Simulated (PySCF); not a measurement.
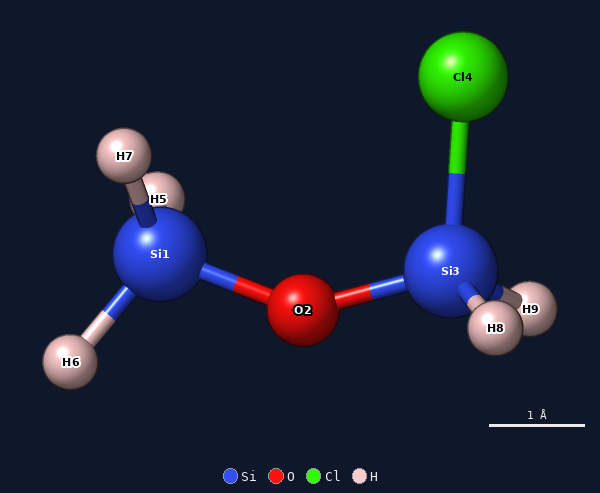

Fig. 1: The input geometry of run 1 (ball-and-stick view, seen at a tilt; atoms are numbered from 1 in the order of the input). Bond lengths as drawn: Cl–Si 2.07 Å, H–Si 1.48 to 1.49 Å and O–Si 1.64 to 1.67 Å.

# Two runs on Si$_{2}$H$_{5}$ClO

System: Si$_{2}$H$_{5}$ClO, SMILES [SiH3]O[SiH2]Cl.
Method of run 1: GIAO PBE0/6-31G* NMR shielding, non-relativistic, gas phase (PySCF 2.14.0).

The geometry comes from this level: PBE0-D3(BJ)/def2-SVP. Text and figures count atoms from 1; the logs count them from 0 in places.

## Input file, run 1
```
{"job": {"kind": "nmr", "xc": "PBE0", "basis": "6-31G*", "pop": true}, "charge": 0, "multiplicity": 1}
Si    -1.556564     0.227042     0.027976
O     -0.110852    -0.598900     0.118371
Si     1.519481    -0.450910    -0.010006
Cl     2.015288     1.555159    -0.126443
H     -1.803738     0.675305    -1.373661
H     -2.632103    -0.709667     0.453744
H     -1.529673     1.413236     0.931692
H      2.166788    -1.017070     1.199207
H      1.994557    -1.109163    -1.253323
```

The first line tells a small driver script what to run in PySCF; the rest is the geometry in Å.

Launched with:
```bash
OMP_NUM_THREADS=1 python <driver script> task.json out
```

Hardware: 1 CPU thread, shared host.

## Output (run 1)
```
coarse grid: 9064 points
cycle   1  E = -1116.9409884586  dE =  1.802e-01  |g| = 7.076e-01  |ddm| = 2.632e+00
cycle   2  E = -1116.7621288528  dE =  1.789e-01  |g| = 1.185e+00  |ddm| = 1.439e+00
cycle   3  E = -1117.0383999678  dE = -2.763e-01  |g| = 9.210e-02  |ddm| = 9.648e-01
cycle   4  E = -1117.0405229927  dE = -2.123e-03  |g| = 3.239e-02  |ddm| = 1.556e-01
cycle   5  E = -1117.0408542038  dE = -3.312e-04  |g| = 3.775e-03  |ddm| = 4.631e-02
cycle   6  E = -1117.0408586851  dE = -4.481e-06  |g| = 5.681e-04  |ddm| = 5.422e-03
final grid: 73672 points
cycle   7  E = -1116.9898236427  dE = -1.441e-06  |g| = 4.818e-03  |ddm| = 8.059e-03
cycle   8  E = -1116.9898160681  dE =  7.575e-06  |g| = 7.899e-03  |ddm| = 9.212e-03
cycle   9  E = -1116.9898281607  dE = -1.209e-05  |g| = 2.326e-04  |ddm| = 5.700e-03
cycle  10  E = -1116.9898281756  dE = -1.488e-08  |g| = 4.100e-05  |ddm| = 3.431e-04
cycle  11  E = -1116.9898281761  dE = -5.346e-10  |g| = 1.134e-05  |ddm| = 6.790e-05
converged SCF energy = -1116.9898281761

GIAO shielding tensors (ppm)
atom      isotropic    diamagn.    paramagn.     s11        s22        s33       span
  0 Si     426.431     879.711    -453.279    393.245    398.066    487.983     94.738
  1 O      295.596     394.013     -98.417    244.648    278.622    363.517    118.869
  2 Si     414.048     878.941    -464.893    398.451    401.536    442.157     43.706
  3 Cl     925.849    1148.614    -222.766    763.321    978.081   1036.144    272.823
  4 H       26.639      29.133      -2.494     23.328     25.155     31.436      8.108
  5 H       26.772      28.509      -1.737     23.517     25.053     31.747      8.229
  6 H       26.574      29.277      -2.703     23.030     25.655     31.038      8.008
  7 H       26.357      28.003      -1.646     22.580     24.549     31.942      9.361
  8 H       26.322      28.146      -1.824     22.550     24.544     31.872      9.323
```

The input of run 2 differs as follows (lines with − go, lines with + come):
```diff
-"basis": "6-31G*"
+"basis": "6-31G"
```

Predict how the results change.

The total energy of run 2 is 86.4 kcal/mol higher, which measures the change of settings and not a stability. The HOMO goes from −8.69 to −8.61 eV. The LUMO goes from 0.14 to 0.06 eV. The dipole moment goes from 1.23 to 1.44 D. Of all shieldings, the largest change is that of O2, by +28.7 ppm. The SCF takes 12 iterations against 11. The basis functions go from 78 to 58.

## Output (run 2)
```
coarse grid: 9064 points
cycle   1  E = -1116.7854604363  dE =  3.309e-01  |g| = 7.392e-01  |ddm| = 2.683e+00
cycle   2  E = -1116.5640324622  dE =  2.214e-01  |g| = 1.295e+00  |ddm| = 1.849e+00
cycle   3  E = -1116.8989760317  dE = -3.349e-01  |g| = 1.204e-01  |ddm| = 1.269e+00
cycle   4  E = -1116.9033177412  dE = -4.342e-03  |g| = 3.349e-02  |ddm| = 2.280e-01
cycle   5  E = -1116.9036761868  dE = -3.584e-04  |g| = 5.277e-03  |ddm| = 5.499e-02
cycle   6  E = -1116.9036868445  dE = -1.066e-05  |g| = 3.873e-04  |ddm| = 9.720e-03
cycle   7  E = -1116.9036869021  dE = -5.754e-08  |g| = 6.768e-05  |ddm| = 8.520e-04
final grid: 73672 points
cycle   8  E = -1116.8521547092  dE =  5.629e-08  |g| = 4.624e-03  |ddm| = 8.105e-03
cycle   9  E = -1116.8521468330  dE =  7.876e-06  |g| = 7.844e-03  |ddm| = 9.965e-03
cycle  10  E = -1116.8521588786  dE = -1.205e-05  |g| = 2.074e-04  |ddm| = 6.453e-03
cycle  11  E = -1116.8521588922  dE = -1.360e-08  |g| = 3.157e-05  |ddm| = 3.578e-04
cycle  12  E = -1116.8521588925  dE = -3.315e-10  |g| = 1.056e-05  |ddm| = 6.770e-05
converged SCF energy = -1116.8521588925

GIAO shielding tensors (ppm)
atom      isotropic    diamagn.    paramagn.     s11        s22        s33       span
  0 Si     449.553     878.179    -428.626    407.815    413.286    527.558    119.742
  1 O      324.334     406.486     -82.152    226.129    320.779    426.093    199.963
  2 Si     423.344     877.754    -454.410    387.467    415.055    467.510     80.043
  3 Cl     946.778    1148.076    -201.298    772.242    989.209   1078.882    306.640
  4 H       27.333      28.375      -1.042     23.117     25.799     33.083      9.967
  5 H       27.296      28.273      -0.977     23.062     25.574     33.253     10.191
  6 H       27.293      28.390      -1.097     22.935     26.263     32.681      9.747
  7 H       26.801      27.859      -1.058     22.198     24.606     33.600     11.401
  8 H       26.797      27.872      -1.075     22.180     24.622     33.589     11.410
```

## The two runs side by side

| quantity | run 1 | run 2 |
| --- | --- | --- |
| outcome | converged | converged |
| total energy (hartree) | −1116.989828 | −1116.852159 |
| HOMO (eV) | −8.69 | −8.61 |
| LUMO (eV) | 0.14 | 0.06 |
| dipole moment (D) | 1.23 | 1.44 |
| shielding of Si1 (ppm) | 426.4 | 449.6 |
| shielding of O2 (ppm) | 295.6 | 324.3 |
| shielding of Si3 (ppm) | 414.0 | 423.3 |
| shielding of Cl4 (ppm) | 925.8 | 946.8 |
| shielding of H5 (ppm) | 26.6 | 27.3 |
| shielding of H6 (ppm) | 26.8 | 27.3 |
| shielding of H7 (ppm) | 26.6 | 27.3 |
| SCF iterations | 11 | 12 |
| basis functions | 78 | 58 |
| wall time (shared host) | 5 s | 4 s |

Hardware used for the timed runs behind this: one thread of Arm Neoverse V1. The machines were shared with other jobs.
